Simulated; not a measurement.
# How settings change the result for liquid Al2O3 at 2400 K (135 atoms), part 3 of 3

Aim: see how far forces, energy, pressure and gap of liquid Al2O3 at 2400 K (135 atoms) move when the settings change, and what each change costs. A setting counts as converged where the r.m.s. difference of forces stays under 1 % of the r.m.s. force.

Kohn-Sham DFT, PBE, PAW (set soft_2), plane waves.

The cell: 54 Al and 81 O. The starting topology of bonds comes from the classical model. Only the Γ point is sampled in the main run, in a cell whose shortest periodic width is 12 Å.

So far. Step 7 (K-mesh 2×2×2): Forces differ from the reference by 11 meV/Å r.m.s., 0.44 % of their size, within a tolerance of 1 %; the energy by -0.95 meV/atom. It took 1.8 min and 10 cycles; the reference's time can't be set against it, since the two runs asked for unlike analyses. Step 8 (Functional HSE06): Forces differ from the reference by 174 meV/Å r.m.s., 7.0 % of their size; the pressure by -5.5 GPa and the gap by +1.3 eV.

## (10) The reference in detail

With the settings judged, the reference run is read for its physics.

Neighbours are counted within 2.48 Å (O-Al).

Length of the force by element and coordination:

| element | coordination | atoms | mean length of the force (eV/Å) | spread | least | most |
| --- | --- | --- | --- | --- | --- | --- |
| Al | all | 54 | 4.21 | 2.00 | 1.22 | 9.76 |
| Al | 3 | 3 | 2.19 | 0.737 | 1.22 | 3.01 |
| Al | 4 | 29 | 4.34 | 1.81 | 1.80 | 7.94 |
| Al | 5 | 19 | 4.23 | 2.17 | 1.25 | 9.76 |
| Al | 6 | 3 | 4.81 | 2.36 | 1.64 | 7.29 |
| O | all | 81 | 3.45 | 2.06 | 0.476 | 10.9 |
| O | 2 | 15 | 3.61 | 2.55 | 0.476 | 10.7 |
| O | 3 | 57 | 3.47 | 2.00 | 0.600 | 10.9 |
| O | 4 | 8 | 3.10 | 1.43 | 1.33 | 6.07 |
| O | 5 | 1 | 2.87 | 0 | 2.87 | 2.87 |

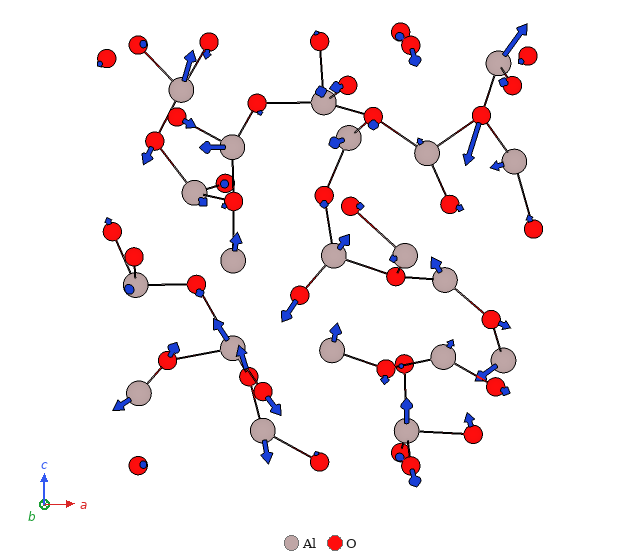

Forces as arrows; the longest in the cell is 10.9 eV/Å. Drawn is a slice 4 Å thick, seen along the normal of the ac plane. Bonds to atoms that aren't drawn are left out.

Löwdin charges by element and coordination (they lack the spilled electrons, 0.042 e an atom on average):

| element | coordination | atoms | mean charge (e) | spread | least | most |
| --- | --- | --- | --- | --- | --- | --- |
| Al | all | 54 | 1.34 | 0.0398 | 1.24 | 1.44 |
| Al | 3 | 3 | 1.35 | 0.0278 | 1.32 | 1.39 |
| Al | 4 | 29 | 1.35 | 0.0374 | 1.30 | 1.44 |
| Al | 5 | 19 | 1.33 | 0.0429 | 1.24 | 1.39 |
| Al | 6 | 3 | 1.35 | 0.0192 | 1.33 | 1.37 |
| O | all | 81 | -0.826 | 0.0328 | -0.895 | -0.752 |
| O | 2 | 15 | -0.850 | 0.031 | -0.895 | -0.787 |
| O | 3 | 57 | -0.823 | 0.0298 | -0.874 | -0.755 |
| O | 4 | 8 | -0.812 | 0.0317 | -0.845 | -0.752 |
| O | 5 | 1 | -0.766 | 0 | -0.766 | -0.766 |

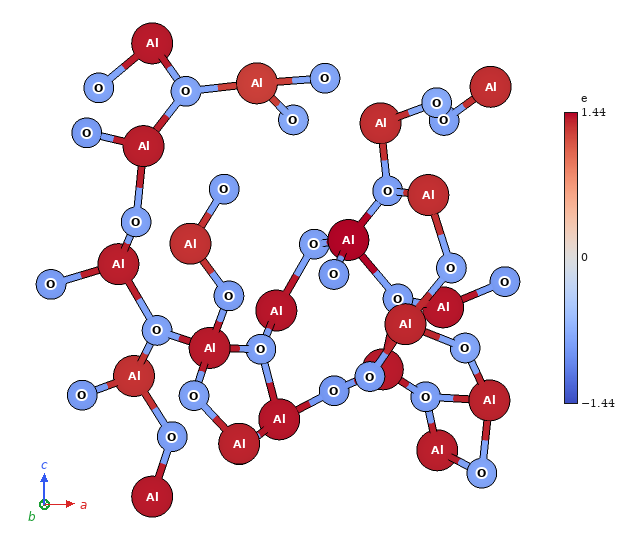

Atoms coloured by Löwdin charge. Drawn is a slice 4 Å thick, seen along the normal of the ac plane.

Density of states as counts of states in windows of 1 eV (from the Fermi level), total and the larger projections:

| from (eV) | to (eV) | total | O p | Al p | Al s | O s |
| --- | --- | --- | --- | --- | --- | --- |
| -18 | -17 | 28.7 | 0.2 | 3.8 | 0.9 | 23.7 |
| -17 | -16 | 2.0 | 0.0 | 0.2 | 0.0 | 1.8 |
| -16 | -10 | 0.0 | 0.0 | 0.0 | 0.0 | 0.0 |
| -10 | -9 | 6.1 | 4.7 | 0.4 | 0.8 | 0.1 |
| -9 | -8 | 24.4 | 18.3 | 1.9 | 3.6 | 0.5 |
| -8 | -7 | 44.7 | 34.2 | 4.3 | 4.9 | 1.0 |
| -7 | -6 | 61.4 | 48.3 | 7.9 | 3.5 | 1.3 |
| -6 | -5 | 77.3 | 64.2 | 8.9 | 2.1 | 1.4 |
| -5 | -4 | 83.1 | 73.2 | 6.6 | 1.2 | 1.2 |
| -4 | -3 | 82.2 | 75.3 | 4.1 | 0.7 | 1.0 |
| -3 | -2 | 73.6 | 69.2 | 2.3 | 0.4 | 0.7 |
| -2 | -1 | 30.8 | 29.2 | 0.8 | 0.1 | 0.3 |
| -1 | 0 | 2.3 | 2.2 | 0.1 | 0.0 | 0.0 |
| 0 | 1 | 2.0 | 0.2 | 0.2 | 1.1 | 0.5 |
| 1 | 2 | 4.0 | 1.0 | 1.2 | 1.2 | 0.5 |
| 2 | 3 | 15.2 | 3.4 | 5.4 | 4.1 | 1.7 |
| 3 | 4 | 22.1 | 4.2 | 8.7 | 5.7 | 2.3 |
| 4 | 5 | 31.9 | 5.1 | 15.1 | 6.6 | 2.8 |

Between -23 and -18 eV lie 131 more states.

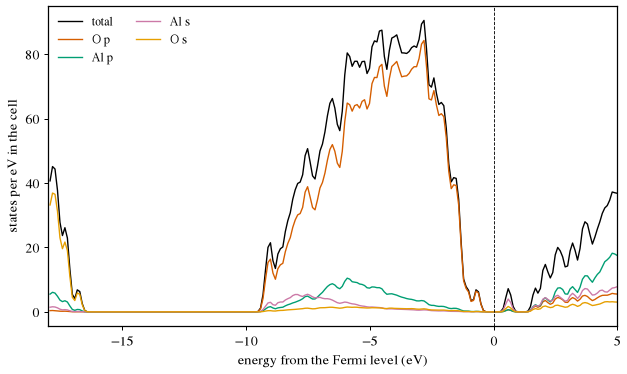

Total and projected density of states, with the broadening of the input.

The levels nearest the highest filled one (over half full), pooled over k-points and spins:

| level less the highest filled one (eV) | occupation |
| --- | --- |
| -0.789 | 2.00 |
| -0.755 | 2.00 |
| -0.714 | 2.00 |
| -0.671 | 2.00 |
| -0.391 | 1.99 |
| 0 | 1.92 |
| 1.27 | 0.103 |
| 2.35 | 0.001 |
| 2.67 | 0 |
| 2.75 | 0 |
| 2.93 | 0 |
| 3.15 | 0 |

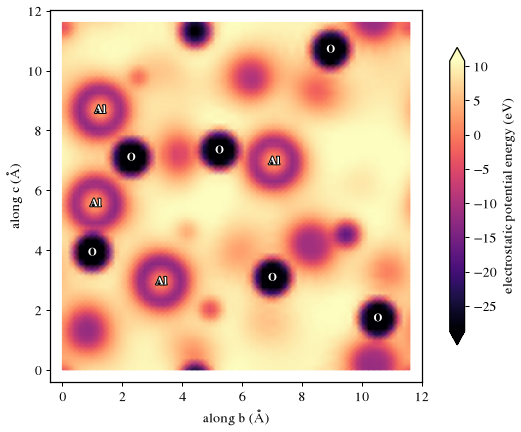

Electrostatic potential energy in the bc plane at fractional x = 0.282, with atoms of Al and O within 0.2 Å of it. With pseudopotentials it is smooth inside the atoms' cores, unlike the true potential. The map starts off the cell's origin, so that atoms lie inside it.

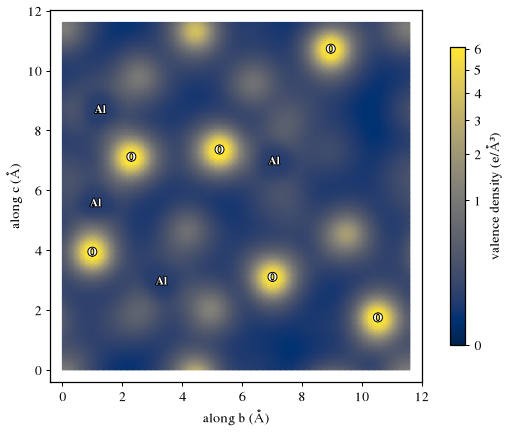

Valence density in the bc plane at fractional x = 0.282, with atoms of Al and O within 0.2 Å of it. It is the smooth field of the valence electrons, not physical close to the nuclei. The map starts off the cell's origin, so that atoms lie inside it. The colour scale is stretched toward low values.

Mean Löwdin charges: Al +1.34, O -0.83 e (they miss 0.88 % of the electrons, so they add up to more than the cell's charge). The largest share in the top eV of filled states is O p (96 % of the projected weight), and in the lowest eV of empty states Al s (48 % of the projected weight).

## (11) Local order

Bonds and neighbours are counted at the geometry of the runs.

Density 2.92 g/cm³, 11.59 Å³ an atom.

Pair distribution functions g(r), in bins of 0.2 Å:

| r (Å) | total | O-O | O-Al | Al-Al |
| --- | --- | --- | --- | --- |
| 1.50 | 0.39 | 0.00 | 0.82 | 0.00 |
| 1.70 | 2.10 | 0.00 | 4.37 | 0.00 |
| 1.90 | 1.40 | 0.00 | 2.92 | 0.00 |
| 2.10 | 0.47 | 0.00 | 0.98 | 0.00 |
| 2.30 | 0.46 | 0.38 | 0.68 | 0.00 |
| 2.50 | 0.63 | 1.24 | 0.32 | 0.21 |
| 2.70 | 1.19 | 2.42 | 0.36 | 0.92 |
| 2.90 | 1.28 | 2.30 | 0.37 | 1.67 |
| 3.10 | 1.32 | 1.65 | 0.58 | 2.82 |
| 3.30 | 1.02 | 0.98 | 0.77 | 1.85 |
| 3.50 | 0.87 | 0.64 | 1.03 | 0.91 |
| 3.70 | 0.88 | 0.59 | 1.08 | 0.90 |
| 3.90 | 0.87 | 0.61 | 1.14 | 0.65 |
| 4.10 | 0.96 | 0.51 | 1.37 | 0.71 |
| 4.30 | 1.14 | 0.77 | 1.48 | 0.95 |
| 4.50 | 1.04 | 0.89 | 1.24 | 0.78 |
| 4.70 | 1.09 | 1.25 | 1.09 | 0.74 |
| 4.90 | 0.98 | 1.21 | 0.89 | 0.75 |
| 5.10 | 1.06 | 1.31 | 0.85 | 1.15 |
| 5.30 | 0.94 | 1.23 | 0.67 | 1.08 |
| 5.50 | 0.94 | 1.06 | 0.79 | 1.12 |
| 5.70 | 0.92 | 0.99 | 0.84 | 1.02 |

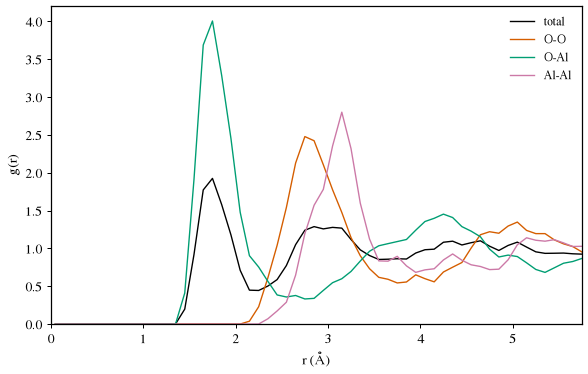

Pair distribution functions, lightly smoothed.

Bonds by pair of elements; cutoffs follow the first minimum of g(r), held within bounds set by covalent radii, and pairs that aren't listed don't count as bonded:

| pair A-B | cutoff (Å) | bonds | mean length (Å) | spread (Å) | shortest (Å) | B about A | A about B |
| --- | --- | --- | --- | --- | --- | --- | --- |
| O-Al | 2.48 | 238 | 1.89 | 0.23 | 1.52 | 2.94 | 4.41 |

How many atoms have how many bonded neighbours:

| element | mean | 2 | 3 | 4 | 5 | 6 |
| --- | --- | --- | --- | --- | --- | --- |
| Al | 4.41 | 0 | 3 | 29 | 19 | 3 |
| O | 2.94 | 15 | 57 | 8 | 1 | 0 |

Bond angles (no mean is given where the spread exceeds 20°):

| angle | count | mean (°) | spread (°) |
| --- | --- | --- | --- |
| O-Al-O | 418 | - | - |
| Al-O-Al | 244 | - | - |

Oxygen atoms by the number of network formers (Si, P, Ge, B, Al, As, Ga) bound to them:

| network formers bound to O | O atoms | per cent |
| --- | --- | --- |
| 0 | 0 | 0 |
| 1 | 0 | 0 |
| 2 | 15 | 18.5 |
| 3 | 57 | 70.4 |
| 4 | 8 | 9.9 |
| 5 | 1 | 1.2 |

Network units: each former by its oxygen neighbours and how many of them bridge to another former:

| former | O neighbours | bridging O | atoms |
| --- | --- | --- | --- |
| Al | 3 | 3 | 3 |
| Al | 4 | 4 | 29 |
| Al | 5 | 5 | 19 |
| Al | 6 | 6 | 3 |

Bond length by coordination (bonds to H left out):

| element | coordination | atoms | mean bond length (Å) |
| --- | --- | --- | --- |
| Al | 3 | 3 | 1.82 |
| Al | 4 | 29 | 1.82 |
| Al | 5 | 19 | 1.95 |
| Al | 6 | 3 | 2.02 |
| O | 2 | 15 | 1.72 |
| O | 3 | 57 | 1.89 |
| O | 4 | 8 | 2.03 |
| O | 5 | 1 | 2.02 |

Rings of the network by King's shortest-path rule, up to 12 atoms, one path for each pair of neighbours; H, halogens, alkali and alkaline-earth atoms are left out, and the last column divides by all other atoms, bonded or not:

| ring size (atoms) | rings | per network atom |
| --- | --- | --- |
| 4 | 43 | 0.319 |
| 6 | 75 | 0.556 |
| 8 | 92 | 0.681 |
| 10 | 46 | 0.341 |
| 12 | 5 | 0.037 |

First main peaks of g(r), for some of the pairs, lie near 2.8 Å (O-O), 1.7 Å (O-Al) and 3.1 Å (Al-Al). By these cutoffs 54 % of Al atoms have 4 and 70 % of O atoms have 3 bonded neighbours. 18 % of the oxygens bridge two formers (Al) and 0 % are non-bridging; 70 % join three; 10 % join four; 1 % join five. The commonest Al unit has 4 oxygens, 4 of them shared with other formers (29 of 54 atoms). Bonds at O atoms with 2 neighbours average 1.72 Å, against 2.03 Å at those with 4. Rings of 8 atoms are the most common (35 % of those counted); sizes run from 4 to 12, where the search stops.

The surroundings of Al19, whose charge lies farthest from its element's mean, nearest first, numbered as they follow in the input and with coordinates relative to it.

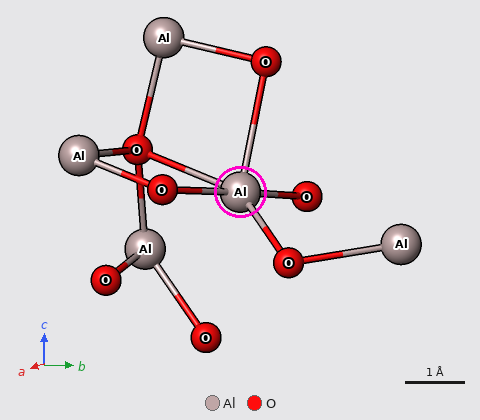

The atoms of the table, within 3.0 Å (arrows a, b, c point along x, y, z); some may hide others; the central atom is ringed.

| atom | x | y | z | distance (Å) | bonds | Löwdin charge (e) | Fx | Fy | Fz (eV/Å) |
| --- | --- | --- | --- | --- | --- | --- | --- | --- | --- |
| Al19 | 0.00 | 0.00 | 0.00 | 0.00 | 5 | 1.24 | 1.97 | 0.02 | 0.54 |
| O66 | 1.68 | -0.79 | 0.19 | 1.87 | 3 | -0.80 | 0.80 | 3.69 | -0.69 |
| O130 | -1.78 | 0.56 | -0.24 | 1.88 | 3 | -0.80 | 1.21 | 0.34 | 0.14 |
| O72 | 1.02 | 1.25 | -1.05 | 1.92 | 3 | -0.76 | -1.61 | 2.32 | 0.90 |
| O106 | -0.48 | -2.04 | 0.60 | 2.18 | 5 | -0.77 | -1.58 | 2.15 | 1.06 |
| O78 | -0.43 | 0.31 | 2.20 | 2.26 | 3 | -0.80 | 0.42 | -3.14 | -3.17 |
| Al15 | -1.10 | -2.13 | -1.17 | 2.67 | 4 | 1.33 | 0.34 | -1.31 | -1.36 |
| O80 | 0.53 | -2.24 | -1.54 | 2.77 | 3 | -0.84 | 0.83 | -1.34 | 1.90 |
| Al49 | 1.41 | -2.41 | 0.68 | 2.87 | 6 | 1.33 | -0.50 | -1.51 | -0.40 |
| O86 | -0.90 | -0.95 | -2.62 | 2.93 | 3 | -0.82 | -0.96 | 2.80 | 1.90 |
| Al27 | 0.01 | 2.91 | -0.78 | 3.02 | 4 | 1.31 | 2.48 | -0.55 | 1.30 |
| Al11 | -0.57 | -1.59 | 2.52 | 3.04 | 5 | 1.36 | -0.24 | -0.65 | -2.15 |

The column of bonds counts only the pairs O-Al within 2.48 Å; other neighbours, such as metal atoms beside each other in a compound, aren't counted, and periodic images can show an atom twice.

## (12) What came out

```
free energy per atom                             : -556.3458 eV/atom
pressure                                         : 7.382 GPa
r.m.s. force component                           : 2.475 eV/Å
gap (highest filled to lowest empty level) : 1.273 eV
wall time of the 7 DFT runs                      : 7.6 min
```

Tightening the reference moves its forces by 0.035 % with a cutoff of 500 eV and 0.44 % with the k-mesh 2×2×2, within the tolerance. Among the changes of functional, dispersion, potentials or spin set against this reference, functional PBE0 moves the forces most, by 176 meV/Å r.m.s. (7.1 %). The gap changes by +2.04 eV with PBE0.

The highest filled and lowest empty levels lie 1.27 eV apart (at Γ alone), but 2 levels are partly filled, by over 2 %, under the smearing. By these cutoffs 54 % of Al atoms have 4 and 70 % of O atoms have 3 bonded neighbours. 18 % of the oxygens bridge two formers (Al) and 0 % are non-bridging; 70 % join three; 10 % join four; 1 % join five.

Caveats: The force components of 2.5 eV/Å r.m.s. come partly from thermal motion and partly from the difference between the classical potential and DFT. The stress is far from hydrostatic: its diagonal is 9.7, 5.8, 6.6 GPa, compression counted positive. The pressure of 7.4 GPa is that of one thermal frame, in which the classical model's bond lengths enter as well as the volume, without the kinetic term.

Wall times in the study that this comes from, which may hold more runs than are used here (SCF and DOS, Al2O3, 135 atoms), all on 8 threads of Intel Xeon Platinum 8488C (Sapphire Rapids), shared host:

| level | k-mesh | cutoff | wall time |
| --- | --- | --- | --- |
| PBE | 1×1×1 | 420 eV | 11 s |
| PBE | 1×1×1 | 600 eV | 16 s |
| PBE | 1×1×1 | 500 eV | 12 s |
| PBE+D3(BJ) | 1×1×1 | 420 eV | 9.9 s |
| PBE0 | 1×1×1 | 420 eV | 2.5 min |
| PBE | 2×2×2 | 420 eV | 1.8 min |
| HSE06 | 1×1×1 | 420 eV | 2.4 min |

[Logs are printed without paths, hosts, clocks, repeated set-up lines and the standing remarks that a program may print on its own settings, such as how far it seeks lower states.]

[Hosts, paths, dates, database ids (printed as entryN), source tags and the programs' standing remarks are cut or masked in the printed files.]
